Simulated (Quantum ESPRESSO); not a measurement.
# Band extrema and thermoelectric coefficients of GeCl2 (invented, CdI2 type), part 2 of 6

Wanted: the gap, valleys, effective masses and constant-relaxation-time transport of GeCl2 (invented, CdI2 type).

Quantum ESPRESSO 7.5; DFT PBEsol, scalar-relativistic, plane waves, GBRV ultrasoft pseudopotentials.

So far, gap on the ground-state mesh (eV): step 2 (a first look on a coarse mesh) 2.37.

### 3. Relaxation

Band edges move by tens of meV for each per cent of volume, so cell and ions are relaxed before anything is read from the bands.

The input, relax.in:

```
&CONTROL
  calculation   = 'vc-relax'
  prefix        = 'x'
  outdir        = './tmp'
  pseudo_dir    = './pseudo'
  tprnfor       = .true.
  tstress       = .true.
  forc_conv_thr = 2.0d-05
  etot_conv_thr = 1.0d-07
  nstep         = 40
/
&SYSTEM
  ibrav       = 0
  nat         = 3
  ntyp        = 2
  ecutwfc     = 45.0
  ecutrho     = 270.0
  occupations = 'fixed'
  nbnd        = 16
/
&ELECTRONS
  conv_thr         = 1.0d-11
  mixing_beta      = 0.7
  electron_maxstep = 100
/
&IONS
/
&CELL
  press_conv_thr = 0.1
/
ATOMIC_SPECIES
 Ge     72.6300  Ge.upf
 Cl     35.4500  Cl.upf
CELL_PARAMETERS angstrom
     3.592100064    0.000000000    0.000000000
    -1.796050032    3.110849908    0.000000000
     0.000000000    0.000000000    6.232940000
ATOMIC_POSITIONS crystal
 Ge     0.000000000   0.000000000   0.000000000
 Cl     0.333333333   0.666666667   0.235277000
 Cl     0.666666667   0.333333333   0.764723000
K_POINTS automatic
 9 9 4 0 0 0
```

Run with:

```sh
> OMP_NUM_THREADS=1 mpirun -n 4 pw.x -nk 4 -in relax.in > relax.out
```

The program printed:

```text
[banner, memory and clock lines left out]
Program PWSCF v.7.5

     Message from routine setup:
     using ibrav=0 with symmetry is DISCOURAGED, use correct ibrav instead

     G-vector sticks info

     bravais-lattice index     =            0
     lattice parameter (alat)  =       6.7881  a.u.
     unit-cell volume          =     470.0208 (a.u.)^3
     number of atoms/cell      =            3
     number of atomic types    =            2
     number of electrons       =        28.00
     number of Kohn-Sham states=           16
     kinetic-energy cutoff     =      45.0000  Ry
     charge density cutoff     =     270.0000  Ry
     scf convergence threshold =      1.0E-11
     mixing beta               =       0.7000
     number of iterations used =            8  plain     mixing
     energy convergence thresh.=      1.0E-07
     force convergence thresh. =      2.0E-05
     press convergence thresh. =      1.0E-01
     Exchange-correlation= SLA  PW   PSX  PSC
                           (   1   4  10   8   0   0   0)
     nstep                     =           40

     celldm(1)=   6.788085  celldm(2)=   0.000000  celldm(3)=   0.000000
     celldm(4)=   0.000000  celldm(5)=   0.000000  celldm(6)=   0.000000

     crystal axes: (cart. coord. in units of alat)
               a(1) = (   1.000000   0.000000   0.000000 )
               a(2) = (  -0.500000   0.866025   0.000000 )
               a(3) = (   0.000000   0.000000   1.735180 )

     reciprocal axes: (cart. coord. in units 2 pi/alat)
               b(1) = (  1.000000  0.577350 -0.000000 )
               b(2) = (  0.000000  1.154701  0.000000 )
               b(3) = (  0.000000 -0.000000  0.576309 )

     PseudoPot. # 1 for Ge read from file:
     ./pseudo/Ge.upf
     Pseudo is Ultrasoft + core correction, Zval = 14.0
     Using radial grid of  873 points,  6 beta functions with:
                l(1) =   0
                l(2) =   0
                l(3) =   1
                l(4) =   1
                l(5) =   2
                l(6) =   2
     Q(r) pseudized with  8 coefficients,  rinner =    1.400   1.400   1.400
                                                       1.400   1.400

     PseudoPot. # 2 for Cl read from file:
     ./pseudo/Cl.upf
     Pseudo is Ultrasoft + core correction, Zval =  7.0
     Using radial grid of  909 points,  6 beta functions with:
                l(1) =   0
                l(2) =   0
                l(3) =   1
                l(4) =   1
                l(5) =   2
                l(6) =   2
     Q(r) pseudized with  8 coefficients,  rinner =    1.300   1.300   1.300
                                                       1.300   1.300

     atomic species   valence    mass     pseudopotential
     Ge               14.00    72.63000     Ge( 1.00)
     Cl                7.00    35.45000     Cl( 1.00)

     12 Sym. Ops., with inversion, found

   Cartesian axes

     site n.     atom                  positions (alat units)
         1        Ge     tau(   1) = (   0.0000000   0.0000000   0.0000000  )
         2        Cl     tau(   2) = (  -0.0000000   0.5773503   0.4082479  )
         3        Cl     tau(   3) = (   0.5000000   0.2886751   1.3269320  )

     number of k points=    43
                       cart. coord. in units 2pi/alat
        k(    1) = (   0.0000000   0.0000000   0.0000000), wk =   0.0061728
        k(    2) = (   0.0000000   0.0000000   0.1440773), wk =   0.0123457
        k(    3) = (   0.0000000   0.0000000  -0.2881546), wk =   0.0061728
        k(    4) = (   0.0000000   0.1283001   0.0000000), wk =   0.0370370
        k(    5) = (   0.0000000   0.1283001   0.1440773), wk =   0.0370370
        k(    6) = (   0.0000000   0.1283001  -0.2881546), wk =   0.0370370
        k(    7) = (   0.0000000   0.2566001   0.0000000), wk =   0.0370370
        k(    8) = (   0.0000000   0.2566001   0.1440773), wk =   0.0370370
        k(    9) = (   0.0000000   0.2566001  -0.2881546), wk =   0.0370370
        k(   10) = (   0.0000000   0.3849002   0.0000000), wk =   0.0370370
        k(   11) = (   0.0000000   0.3849002   0.1440773), wk =   0.0370370
        k(   12) = (   0.0000000   0.3849002  -0.2881546), wk =   0.0370370
        k(   13) = (   0.0000000   0.5132002   0.0000000), wk =   0.0370370
        k(   14) = (   0.0000000   0.5132002   0.1440773), wk =   0.0370370
        k(   15) = (   0.0000000   0.5132002  -0.2881546), wk =   0.0370370
        k(   16) = (   0.1111111   0.1924501   0.0000000), wk =   0.0370370
[...]
Dense  grid:    35143 G-vectors     FFT dimensions: (  36,  36,  64)

     Smooth grid:    19221 G-vectors     FFT dimensions: (  30,  30,  54)

     Initial potential from superposition of free atoms

     starting charge      27.9992, renormalised to      28.0000

     negative rho (up, down):  2.879E-02 0.000E+00
     Starting wfcs are   17 randomized atomic wfcs

     per-process dynamical memory:    53.6 Mb

     Self-consistent Calculation

     iteration #  1     ecut=    45.00 Ry     beta= 0.70
     Davidson diagonalization with overlap
     ethr =  1.00E-02,  avg # of iterations =  2.2

     Threshold (ethr) on eigenvalues was too large:
     Diagonalizing with lowered threshold

     Davidson diagonalization with overlap
     ethr =  2.20E-04,  avg # of iterations =  2.3

     negative rho (up, down):  2.944E-02 0.000E+00

     total energy              =    -279.72388845 Ry
     estimated scf accuracy    <       0.05139256 Ry

     iteration #  2     ecut=    45.00 Ry     beta= 0.70
     Davidson diagonalization with overlap
     ethr =  1.84E-04,  avg # of iterations =  2.7

     negative rho (up, down):  2.884E-02 0.000E+00

     total energy              =    -279.73439895 Ry
     estimated scf accuracy    <       0.04342603 Ry

     iteration #  3     ecut=    45.00 Ry     beta= 0.70
     Davidson diagonalization with overlap
     ethr =  1.55E-04,  avg # of iterations =  2.1

     negative rho (up, down):  2.858E-02 0.000E+00

     total energy              =    -279.74418950 Ry
     estimated scf accuracy    <       0.00100885 Ry

     iteration #  4     ecut=    45.00 Ry     beta= 0.70
     Davidson diagonalization with overlap
     ethr =  3.60E-06,  avg # of iterations =  4.5

     negative rho (up, down):  2.851E-02 0.000E+00

     total energy              =    -279.74440081 Ry
     estimated scf accuracy    <       0.00006508 Ry

     iteration #  5     ecut=    45.00 Ry     beta= 0.70
     Davidson diagonalization with overlap
     ethr =  2.32E-07,  avg # of iterations =  2.7

     negative rho (up, down):  2.851E-02 0.000E+00

     total energy              =    -279.74441334 Ry
[...]
k(   41) = (  -0.1036317   0.2991589  -0.1439920), wk =   0.0740741
        k(   42) = (  -0.1036317   0.4188224  -0.1439920), wk =   0.0740741
        k(   43) = (  -0.2072633   0.4786542  -0.1439920), wk =   0.0740741

     Dense  grid:    40411 G-vectors     FFT dimensions: (  40,  40,  64)

     Smooth grid:    21951 G-vectors     FFT dimensions: (  32,  32,  54)

     Initial potential from superposition of free atoms

     starting charge      27.9992, renormalised to      28.0000

[...]
Starting wfcs are   17 randomized atomic wfcs

     per-process dynamical memory:    61.4 Mb

     Self-consistent Calculation

[...]
c_bands:  1 eigenvalues not converged
[...]
total energy              =    -279.76359897 Ry
[...]
iteration #  6     ecut=    45.00 Ry     beta= 0.70
     Davidson diagonalization with overlap
     ethr =  5.56E-09,  avg # of iterations =  4.0

[...]
total energy              =    -279.76359981 Ry
     estimated scf accuracy    <       0.00000008 Ry

     iteration #  7     ecut=    45.00 Ry     beta= 0.70
     Davidson diagonalization with overlap
     ethr =  3.01E-10,  avg # of iterations =  3.6

[...]
total energy              =    -279.76359984 Ry
     estimated scf accuracy    <          4.8E-09 Ry

     iteration #  8     ecut=    45.00 Ry     beta= 0.70
     Davidson diagonalization with overlap
     ethr =  1.72E-11,  avg # of iterations =  3.9

     negative rho (up, down):  2.997E-02 0.000E+00

     total energy              =    -279.76359984 Ry
     estimated scf accuracy    <          4.4E-10 Ry

     iteration #  9     ecut=    45.00 Ry     beta= 0.70
     Davidson diagonalization with overlap
     ethr =  1.56E-12,  avg # of iterations =  3.4

     negative rho (up, down):  2.997E-02 0.000E+00

     total energy              =    -279.76359985 Ry
     estimated scf accuracy    <          8.0E-11 Ry

     iteration # 10     ecut=    45.00 Ry     beta= 0.70
     Davidson diagonalization with overlap
     ethr =  2.87E-13,  avg # of iterations =  3.0

     negative rho (up, down):  2.997E-02 0.000E+00

     total energy              =    -279.76359985 Ry
     estimated scf accuracy    <          5.6E-12 Ry

     iteration # 11     ecut=    45.00 Ry     beta= 0.70
     Davidson diagonalization with overlap
     ethr =  1.00E-13,  avg # of iterations =  1.2

     negative rho (up, down):  2.997E-02 0.000E+00

     total energy              =    -279.76359985 Ry
     estimated scf accuracy    <          1.2E-12 Ry

     iteration # 12     ecut=    45.00 Ry     beta= 0.70
     Davidson diagonalization with overlap
     ethr =  1.00E-13,  avg # of iterations =  1.0

     negative rho (up, down):  2.997E-02 0.000E+00

     total energy              =    -279.76359985 Ry
     estimated scf accuracy    <          2.0E-13 Ry

     iteration # 13     ecut=    45.00 Ry     beta= 0.70
     Davidson diagonalization with overlap
     ethr =  1.00E-13,  avg # of iterations =  1.0

     negative rho (up, down):  2.997E-02 0.000E+00

     End of self-consistent calculation

[...]
k =-0.0000-0.0000 0.1440 (  2761 PWs)   bands (ev):

[...]
k = 0.0000 0.0000-0.2880 (  2786 PWs)   bands (ev):

[...]
k =-0.0000 0.1197 0.0000 (  2769 PWs)   bands (ev):

[...]
k =-0.0000 0.1197 0.1440 (  2757 PWs)   bands (ev):

[...]
k =-0.0000 0.2393 0.0000 (  2747 PWs)   bands (ev):

[...]
k =-0.0000 0.2393 0.1440 (  2752 PWs)   bands (ev):

[...]
k =-0.0000 0.3590 0.0000 (  2760 PWs)   bands (ev):

[...]
k =-0.0000 0.3590 0.1440 (  2759 PWs)   bands (ev):

[...]
k =-0.0000 0.4787 0.0000 (  2746 PWs)   bands (ev):

[...]
k =-0.0000 0.4787 0.1440 (  2756 PWs)   bands (ev):

[...]
k =-0.0000 0.4787-0.2880 (  2754 PWs)   bands (ev):

[...]
k = 0.1036 0.1795-0.2880 (  2746 PWs)   bands (ev):

[...]
k = 0.1036 0.2992-0.2880 (  2748 PWs)   bands (ev):

[...]
k = 0.1036 0.4188-0.2880 (  2762 PWs)   bands (ev):

[...]
k = 0.1036 0.5385 0.0000 (  2762 PWs)   bands (ev):

[...]
k = 0.1036 0.5385 0.1440 (  2755 PWs)   bands (ev):

[...]
k = 0.1036 0.5385-0.2880 (  2770 PWs)   bands (ev):

[...]
k = 0.2073 0.3590 0.0000 (  2762 PWs)   bands (ev):

[...]
k = 0.2073 0.3590 0.1440 (  2755 PWs)   bands (ev):

[...]
k = 0.2073 0.3590-0.2880 (  2758 PWs)   bands (ev):

[...]
k = 0.2073 0.4787 0.0000 (  2760 PWs)   bands (ev):

[...]
k = 0.2073 0.4787 0.1440 (  2761 PWs)   bands (ev):

[...]
k = 0.2073 0.4787-0.2880 (  2752 PWs)   bands (ev):

[...]
k = 0.3109 0.5385 0.0000 (  2778 PWs)   bands (ev):

[...]
k = 0.3109 0.5385 0.1440 (  2754 PWs)   bands (ev):

[...]
k = 0.3109 0.5385-0.2880 (  2754 PWs)   bands (ev):

[...]
k =-0.0000 0.1197-0.1440 (  2757 PWs)   bands (ev):

[...]
k =-0.0000 0.2393-0.1440 (  2752 PWs)   bands (ev):

[...]
k =-0.0000 0.3590-0.1440 (  2759 PWs)   bands (ev):

[...]
k =-0.0000 0.4787-0.1440 (  2756 PWs)   bands (ev):

   -21.0971 -21.0871 -21.0856 -21.0805 -21.0765 -11.4709 -11.2522  -4.5797
    -1.6065  -0.2770  -0.1373   0.8709   0.8920   2.2213   6.2385   7.5305

          k =-0.1036 0.2992-0.1440 (  2755 PWs)   bands (ev):

   -21.0934 -21.0877 -21.0849 -21.0824 -21.0789 -11.7554 -11.2784  -4.2133
    -1.0288  -0.3334   0.1650   0.7560   1.0294   2.6802   6.3019   7.0928

          k =-0.1036 0.4188-0.1440 (  2756 PWs)   bands (ev):

   -21.0957 -21.0878 -21.0849 -21.0812 -21.0774 -11.5315 -11.2422  -4.4891
    -1.4604  -0.4578  -0.1549   0.7261   0.9731   2.5134   6.4257   7.4556

          k =-0.2073 0.4787-0.1440 (  2761 PWs)   bands (ev):

   -21.0945 -21.0897 -21.0834 -21.0810 -21.0781 -11.3874 -11.2410  -4.6094
    -1.3732  -0.9347  -0.4176   0.6225   0.9067   2.6602   6.9881   7.4536

     highest occupied, lowest unoccupied level (ev):     2.8450    5.1873

!    total energy              =    -279.76359985 Ry
     estimated scf accuracy    <          1.5E-14 Ry

     The total energy is the sum of the following terms:
     one-electron contribution =    -196.82023065 Ry
     hartree contribution      =     115.01949238 Ry
     xc contribution           =     -76.16451936 Ry
     ewald contribution        =    -121.79834221 Ry

     convergence has been achieved in  13 iterations

     negative rho (up, down):  2.997E-02 0.000E+00

     Forces acting on atoms (cartesian axes, Ry/au):

     atom    1 type  1   force =     0.00000000    0.00000000    0.00000000
     atom    2 type  2   force =     0.00000000    0.00000000    0.00001773
     atom    3 type  2   force =     0.00000000    0.00000000   -0.00001773

     Total force =     0.000025     Total SCF correction =     0.000000

     Computing stress (Cartesian axis) and pressure

     negative rho (up, down):  2.997E-02 0.000E+00
          total   stress  (Ry/bohr**3)                   (kbar)     P=       -0.41
  -0.00000299  -0.00000000  -0.00000000           -0.44       -0.00       -0.00
  -0.00000000  -0.00000299  -0.00000000           -0.00       -0.44       -0.00
   0.00000000   0.00000000  -0.00000248            0.00        0.00       -0.36

     XML data file, charge density, pseudopotentials, collected wavefunctions
```

It took 2.2 min on 4 MPI ranks of Arm Neoverse V1, shared host; peak memory 0.11 GiB; 8.8 min of CPU time.

Relaxation path:

```csv
step,energy less that of the first step (eV),largest force (eV/Å),volume (Å³)
1,0.0000,0.9182,69.65
2,-0.1427,0.4721,72.54
3,-0.2190,0.0764,75.66
4,-0.2370,0.1343,77.81
5,-0.2408,0.1699,78.48
6,-0.2466,0.1806,79.31
7,-0.2542,0.1430,80.30
8,-0.2579,0.0682,80.59
9,-0.2588,0.0154,80.36
10,-0.2589,0.0009,80.17
11,-0.2589,0.0014,80.13
12,-0.2589,0.0010,80.12
13,-0.2589,0.0007,80.12
14,-0.2589,0.0005,80.11
15,-0.2610,0.0005,80.11
```

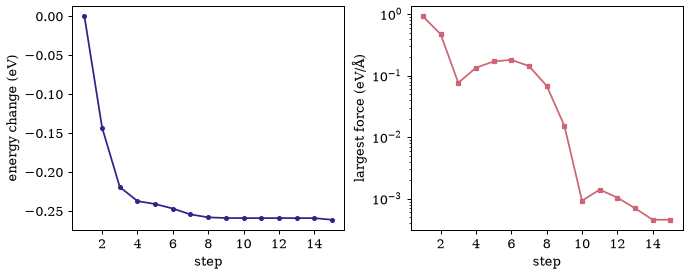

Energy and largest force along the relaxation.

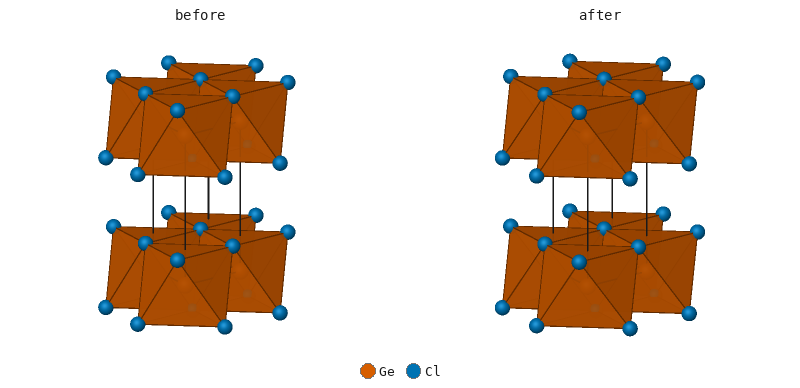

The structure before and after the relaxation, drawn at the same scale.

```csv
"conventional cell, symmetrised",before,after,change
a (Å),3.592,3.851,+7.2 %
b (Å),3.592,3.851,+7.2 %
c (Å),6.233,6.237,+0.1 %
volume (Å³/atom),23.22,26.70,+15.0 %
```

Final coordinates:

```
Ge Cl
1.0
     3.85135    0.00000    0.00000
    -1.92568    3.33537    0.00000
     0.00000    0.00000    6.23663
Ge Cl
1 2
Direct
  0.00000 0.00000 0.00000
  0.33333 0.66667 0.23529
  0.66667 0.33333 0.76471
```

Numbers from this step:

```yaml
free_energy: -3806.3777 eV
energy_per_atom: -1268.7926 eV
volume_per_atom: 26.70 Å³
pressure: -0.04133 GPa
gap_on_the_ground_state_mesh: 2.342 eV
```

The relaxation ends with a largest force of 4.6e-4 eV/Å.

(Part 2 of 6 ends here.)

[Launcher and loader lines and one remark on files are left out of these logs.]

[Logs are printed without paths, hosts, clocks, repeated set-up lines and the standing remarks that a program may print on its own settings, such as how far it seeks lower states.]

[Hosts, paths, dates, database ids (printed as entryN), source tags and the programs' standing remarks are cut or masked in the printed files.]
